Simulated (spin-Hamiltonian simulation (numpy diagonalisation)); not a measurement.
# A muon bound to an electron: polarisation and precession

Computed from the exact levels of a muon and an electron spin that couple to one another. The muon's hyperfine coupling is 88.9 MHz along its axis and −40.1 MHz across it; the field makes 0° with the axis. In the right-hand plot larger points have a larger amplitude, and those under 0.02 are left out.

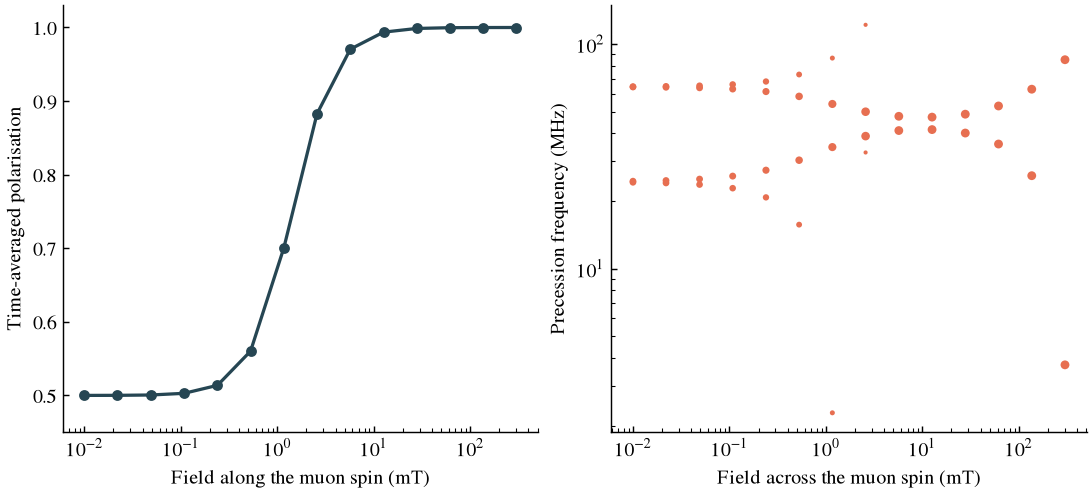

At the lowest field the muon keeps 50 % of its polarisation on average; at 300 mT along its spin it keeps 100 %. The field decouples it from the electron. At 300 mT across the spin two frequencies remain, 3.7307 and 85.149 MHz. Their sum, 88.88 MHz, is the coupling for this field direction, √(A∥² cos²θ + A⊥² sin²θ).
